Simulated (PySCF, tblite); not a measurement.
# C3H6O: bond homolysis, part 4 of 4

tblite 0.8.0 and PySCF 2.14.0. Atoms count from 0.

### Step 23. Infrared spectrum with GFN2-xTB

The job: settings as JSON, then the geometry in Å.

```
{"job": {"kind": "ir", "xc": "GFN2-xTB", "basis": "xTB"}, "charge": 0, "multiplicity": 2}
O      1.395124    -0.785870    -0.534011
C      0.502265    -0.429021     0.269875
C     -1.013353    -0.319959    -0.201661
C     -0.299177     0.926330     0.041895
H      0.590268    -0.686566     1.334087
H     -1.723969    -0.686728     0.522582
H     -1.174500    -0.635240    -1.220576
H      0.048455     1.499773    -0.802983
H     -0.477746     1.483812     0.948212
```

What it wrote:

```text
mode    cm-1     km/mol
  1     347.2      4.91
  2     448.5     15.58
  3     525.1      0.56
  4     760.4      2.97
  5     819.2      0.94
  6     838.1      1.80
  7     947.0     15.90
  8     951.3      8.17
  9    1011.0      8.67
 10    1018.1      7.26
 11    1145.5      0.05
 12    1241.6      6.74
 13    1331.1     16.44
 14    1386.4      1.40
 15    1428.5     97.76
 16    1450.8      7.12
 17    2839.3    104.47
 18    3083.9      2.27
 19    3086.1      7.93
 20    3109.6      0.00
 21    3127.4     16.81
ZPE 184.800  H(298)-E 198.108  G(298)-E 114.911 kJ/mol  S 279.05 J/(mol K)
```

Which atoms move in the most intense modes:

```csv
cm⁻¹,km/mol,atoms
448,15.6,"O0 39 %, C1 18 %"
947,15.9,"C1 29 %, H7 13 %, H8 12 %, H5 12 %"
951,8.2,"H4 37 %, H6 28 %, H7 26 %"
1011,8.7,"H6 24 %, H7 24 %, H8 20 %, H5 20 %"
1331,16.4,H4 87 %
1428,97.8,"C1 47 %, O0 35 %"
2839,104.5,H4 94 %
3127,16.8,"H7 31 %, H6 31 %, H5 14 %, H8 14 %"
```

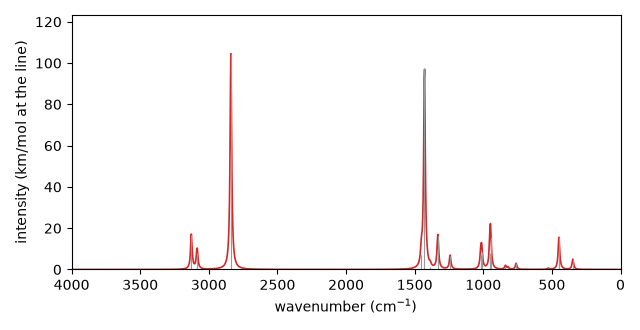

The infrared spectrum from these modes, unscaled. Lines are broadened to a width of 14 cm⁻¹ (Lorentzian).

### Step 24. Optimising the geometry at PBE0-D3(BJ)/def2-SVP

This step treats C₃H₅O radical, labelled `[O]C1CC1` (the label fixes atoms and charge, not where charge and spin sit).

The job, as its differences from that of step 23:

```diff
@@ -1,2 +1,2 @@
-{"job": {"kind": "ir", "xc": "GFN2-xTB", "basis": "xTB"}, "charge": 0, "multiplicity": 2}
+{"job": {"xc": "PBE0", "basis": "def2-SVP", "d3": "d3bj", "grid": 1, "kind": "geom"}, "charge": 0, "multiplicity": 2}
 O      1.395124    -0.785870    -0.534011
```

What it wrote:

```text
step   0  E = -192.09944574  max force = 0.018663
step   1  E = -192.10110219  max force = 0.004262
step   2  E = -192.10113697  max force = 0.000878
step   3  E = -192.10114804  max force = 0.000680
step   4  E = -192.10114539  max force = 0.000272
optimisation converged
```

Wall time 14 s (1 thread of Arm Neoverse V2, shared host).

Along the way:

```csv
step,energy from step 0 (eV),largest force component (eV/Å)
0,0.0000,0.9597
1,-0.0451,0.2192
2,-0.0460,0.0451
3,-0.0463,0.0350
4,-0.0462,0.0140
```

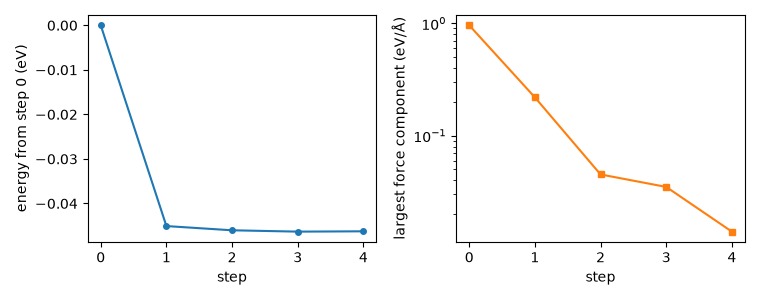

Energy and force, step by step.

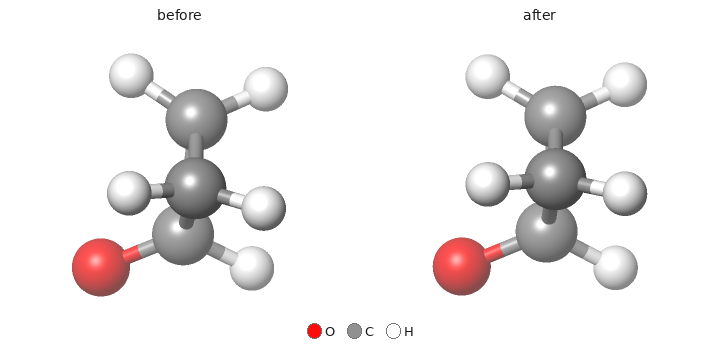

The geometry before (left) and after (right).

Distances of close pairs at the start and the end, largest changes first:

```csv
bond,before (Å),after (Å),change (Å)
O0–C1,1.253,1.281,+0.028
C1–C2,1.591,1.567,-0.024
C1–C3,1.591,1.567,-0.024
C2–H5,1.079,1.093,+0.014
C3–H8,1.079,1.093,+0.014
C3–H7,1.079,1.092,+0.013
C2–H6,1.079,1.092,+0.013
C1–H4,1.098,1.107,+0.008
```

The end geometry stands in the next job.

```csv
at the end point,value
point group (found at 0.08 Å tolerance),Cs
"rotational constants (GHz, main isotopes)","17.699, 7.380, 6.453"
dipole moment (D),2.75
⟨S²⟩,0.757
```

### Step 25. Harmonic vibrations (C3H5O radical, [O]C1CC1): PBE0-D3(BJ)/def2-SVP

The job: settings as JSON, then the geometry in Å.

```
{"job": {"xc": "PBE0", "basis": "def2-SVP", "d3": "d3bj", "grid": 2, "kind": "hessian"}, "charge": 0, "multiplicity": 2}
O      1.311213    -0.870843    -0.556541
C      0.439005    -0.472598     0.292923
C     -1.028549    -0.265098    -0.214968
C     -0.227996     0.924374     0.050558
H      0.518760    -0.763683     1.357475
H     -1.798776    -0.571254     0.497554
H     -1.173897    -0.581867    -1.249381
H      0.204878     1.467429    -0.791622
H     -0.402166     1.503313     0.961147
```

What it wrote:

```text
coarse grid: 7448 points
cycle   1  E = -191.9281050013  dE =  5.672e-01  |g| = 5.350e-01  |ddm| = 2.165e+00
cycle   2  E = -191.4671320057  dE =  4.610e-01  |g| = 1.180e+00  |ddm| = 2.737e+00
cycle   3  E = -192.0618925810  dE = -5.948e-01  |g| = 8.255e-02  |ddm| = 2.248e+00
cycle   4  E = -192.0640882095  dE = -2.196e-03  |g| = 7.823e-02  |ddm| = 1.468e-01
cycle   5  E = -192.0671054756  dE = -3.017e-03  |g| = 2.579e-02  |ddm| = 8.201e-02
cycle   6  E = -192.0675300339  dE = -4.246e-04  |g| = 7.826e-03  |ddm| = 5.702e-02
cycle   7  E = -192.0675696713  dE = -3.964e-05  |g| = 2.247e-03  |ddm| = 2.037e-02
cycle   8  E = -192.0675721893  dE = -2.518e-06  |g| = 3.674e-04  |ddm| = 2.607e-03
final grid: 71696 points
cycle   9  E = -192.1011101171  dE = -1.462e-05  |g| = 5.258e-03  |ddm| = 1.521e-02
cycle  10  E = -192.1010863068  dE =  2.381e-05  |g| = 9.213e-03  |ddm| = 1.202e-02
cycle  11  E = -192.1011228174  dE = -3.651e-05  |g| = 6.321e-04  |ddm| = 8.573e-03
cycle  12  E = -192.1011230194  dE = -2.020e-07  |g| = 1.348e-04  |ddm| = 7.929e-04
cycle  13  E = -192.1011230352  dE = -1.580e-08  |g| = 6.120e-05  |ddm| = 2.965e-04
cycle  14  E = -192.1011230398  dE = -4.567e-09  |g| = 2.249e-05  |ddm| = 1.856e-04
cycle  15  E = -192.1011230408  dE = -1.009e-09  |g| = 1.292e-05  |ddm| = 7.278e-05
cycle  16  E = -192.1011230415  dE = -6.456e-10  |g| = 7.818e-06  |ddm| = 6.295e-05
cycle  17  E = -192.1011230421  dE = -6.382e-10  |g| = 3.654e-06  |ddm| = 1.022e-04
cycle  18  E = -192.1011230423  dE = -1.579e-10  |g| = 9.228e-07  |ddm| = 7.056e-05
cycle  19  E = -192.1011230423  dE = -2.956e-12  |g| = 4.248e-07  |ddm| = 1.010e-05
converged SCF energy = -192.1011230423

mode    cm-1
  1     334.4
  2     444.6
  3     584.5
  4     754.6
  5     793.7
  6     813.3
  7     987.5
  8    1009.3
  9    1015.0
 10    1069.4
 11    1187.7
 12    1220.1
 13    1342.0
 14    1401.3
 15    1412.2
 16    1475.6
 17    3050.0
 18    3161.2
 19    3166.4
 20    3272.5
 21    3283.3
ZPE 190.078  H(298)-E 203.310  G(298)-E 120.231 kJ/mol  S 278.65 J/(mol K)
```

Wall time 1.8 min (1 thread of Arm Neoverse V2, shared host); peak memory 1.4 GiB.

Zero-point energy 190.08 kJ/mol (xTB gave 184.80).

### Step 26. Single point (C₃H₅O radical, [O]C1CC1): M06-2X/def2-TZVP

Geometry: PBE0-D3(BJ)/def2-SVP.

The job, as its differences from that of step 25:

```diff
@@ -1,2 +1,2 @@
-{"job": {"xc": "PBE0", "basis": "def2-SVP", "d3": "d3bj", "grid": 2, "kind": "hessian"}, "charge": 0, "multiplicity": 2}
+{"job": {"kind": "sp", "xc": "M06-2X", "basis": "def2-TZVP", "grid": 3}, "charge": 0, "multiplicity": 2}
 O      1.311213    -0.870843    -0.556541
```

What it wrote:

```text
coarse grid: 33080 points
cycle   1  E = -192.3020078549  dE =  7.518e-01  |g| = 5.387e-01  |ddm| = 1.530e+00
cycle   2  E = -192.0878080623  dE =  2.142e-01  |g| = 9.595e-01  |ddm| = 2.081e+00
cycle   3  E = -192.4399528126  dE = -3.521e-01  |g| = 5.936e-02  |ddm| = 1.634e+00
cycle   4  E = -192.4427089898  dE = -2.756e-03  |g| = 4.750e-02  |ddm| = 1.127e-01
cycle   5  E = -192.4441857950  dE = -1.477e-03  |g| = 1.945e-02  |ddm| = 6.044e-02
cycle   6  E = -192.4447297455  dE = -5.440e-04  |g| = 7.809e-03  |ddm| = 5.250e-02
cycle   7  E = -192.4448169829  dE = -8.724e-05  |g| = 2.843e-03  |ddm| = 2.605e-02
cycle   8  E = -192.4448238298  dE = -6.847e-06  |g| = 7.215e-04  |ddm| = 4.770e-03
final grid: 105480 points
cycle   9  E = -192.4456346228  dE = -5.507e-06  |g| = 1.003e-03  |ddm| = 8.646e-03
cycle  10  E = -192.4456347432  dE = -1.204e-07  |g| = 9.623e-04  |ddm| = 1.459e-03
cycle  11  E = -192.4456351495  dE = -4.064e-07  |g| = 2.480e-04  |ddm| = 6.904e-04
cycle  12  E = -192.4456351797  dE = -3.017e-08  |g| = 1.024e-04  |ddm| = 3.356e-04
cycle  13  E = -192.4456351935  dE = -1.377e-08  |g| = 4.461e-05  |ddm| = 1.599e-04
cycle  14  E = -192.4456351979  dE = -4.420e-09  |g| = 2.227e-05  |ddm| = 1.433e-04
converged SCF energy = -192.4456351979
```

Run time: 21 s. Hardware: 1 thread of Arm Neoverse V2, shared host.

### Step 27. Bond homolysis: M06-2X/def2-TZVP

This step combines the energies above: geometries from PBE0-D3(BJ)/def2-SVP, zero-point and thermal terms from PBE0-D3(BJ)/def2-SVP.

The job: settings as JSON, then the geometry in Å.

```
{"job": {"kind": "bd", "cap": 8, "geom": {"xc": "PBE0", "basis": "def2-SVP", "d3": "d3bj", "grid": 1}, "hess": 1, "level": {"xc": "M06-2X", "basis": "def2-TZVP", "grid": 3}}, "charge": 0, "multiplicity": 1}
O      1.380599    -0.820973    -0.614074
C      0.435300    -0.385882     0.299288
C     -0.976971    -0.369597    -0.168083
C     -0.254915     0.928976     0.082503
H      2.196293    -0.337820    -0.444335
H      0.612763    -0.692816     1.340555
H     -1.763381    -0.682130     0.523093
H     -1.136652    -0.655630    -1.210558
H      0.052926     1.500561    -0.797124
H     -0.529423     1.532035     0.952179
```

Output (the driver's rows laid out field by field):

```text
homolysis bond by bond, M06-2X/def2-TZVP // PBE0-D3(BJ)/def2-SVP

row 1
  atoms                   1 5
  elements                C H
  length                  1.1
  fragments               formula C3H5O, charge 0, multiplicity 2, smiles O[C]1CC1, kept yes, pieces 1, point_group C1, largest_spin C 0.808; formula H, charge 0, multiplicity 2, smiles [H], kept yes, pieces 1
  electronic              452.16
  zero_kelvin             418.02
  enthalpy                424.1
  free_energy             388.56

row 2
  atoms                   2 6
  elements                C H
  length                  1.0926
  fragments               formula C3H5O, charge 0, multiplicity 2, smiles O[C@@H]1[CH]C1, kept yes, pieces 1, point_group C1, largest_spin C 0.957; formula H, charge 0, multiplicity 2, smiles [H], kept yes, pieces 1
  electronic              480.92
  zero_kelvin             442.86
  enthalpy                449.47
  free_energy             413.08

row 3
  atoms                   0 1
  elements                O C
  length                  1.3846
  fragments               formula HO, charge 0, multiplicity 2, smiles [OH], kept yes, pieces 1, point_group Cinfv, largest_spin O 1.029; formula C3H5, charge 0, multiplicity 2, smiles [CH]1CC1, kept yes, pieces 1, point_group Cs, largest_spin C 0.974
  electronic              453.66
  zero_kelvin             425.17
  enthalpy                431.71
  free_energy             382.42

row 4
  atoms                   0 4
  elements                O H
  length                  0.9631
  fragments               formula C3H5O, charge 0, multiplicity 2, smiles [O]C1CC1, kept yes, pieces 1, point_group Cs, largest_spin O 0.668; formula H, charge 0, multiplicity 2, smiles [H], kept yes, pieces 1
  electronic              413.64
  zero_kelvin             377.05
  enthalpy                382.78
  free_energy             347.89
```

It took 10 min on 1 thread of Arm Neoverse V2, shared host.

Some single points behind these values are not shown above.

Dissociation energies (kJ/mol, gas phase, 298 K for the thermal columns):

```csv
bond,fragments,electronic,enthalpy,free energy
C1–H5,O[C]1CC1 + [H],452.2,424.1,388.6
C2–H6,O[C@@H]1[CH]C1 + [H],480.9,449.5,413.1
O0–C1,[OH] + [CH]1CC1,453.7,431.7,382.4
O0–H4,[O]C1CC1 + [H],413.6,382.8,347.9
```

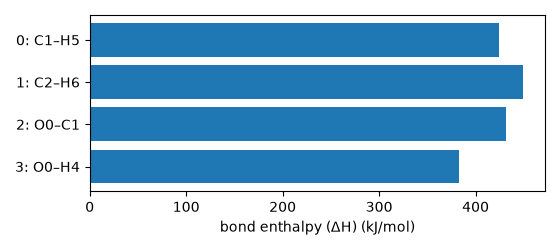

Dissociation energies, as enthalpies.

### Step 28. What came out

What follows sums up all 4 parts.

| quantity | value |
| --- | --- |
| strongest single infrared mode (GFN2-xTB) | 234 cm⁻¹, 160 km/mol |
| zero-point energy (GFN2-xTB) | 52.5 kcal/mol |
| point group | C1 |
| rotational constants (main isotopes) | 16.89, 6.96, 6.00 GHz |
| surface potential, least and greatest | -1.57 V and 2.21 V |
| bond enthalpy (ΔH), C1–H5 (M06-2X/def2-TZVP) | 424.1 kJ/mol |
| bond enthalpy (ΔH), C2–H6 (M06-2X/def2-TZVP) | 449.5 kJ/mol |
| bond enthalpy (ΔH), O0–C1 (M06-2X/def2-TZVP) | 431.7 kJ/mol |
| bond enthalpy (ΔH), O0–H4 (M06-2X/def2-TZVP) | 382.8 kJ/mol |

No mode is imaginary among the 24: a minimum at this level. The strongest single mode, at 234 cm⁻¹, moves mainly H4. GFN2-xTB is a fitted tight-binding method: band positions and strengths are rough. Its intensities can rank the bands wrongly. Relaxing lowered the energy by 0.030 eV in 5 steps; the close pair that moved most is C2–H7, from 1.078 to 1.093 Å (PBE0/def2-SVP). At M06-2X/def2-TZVP the bond enthalpy (ΔH) runs from 382.8 kJ/mol (O0–H4) to 449.5 kJ/mol (C2–H6).
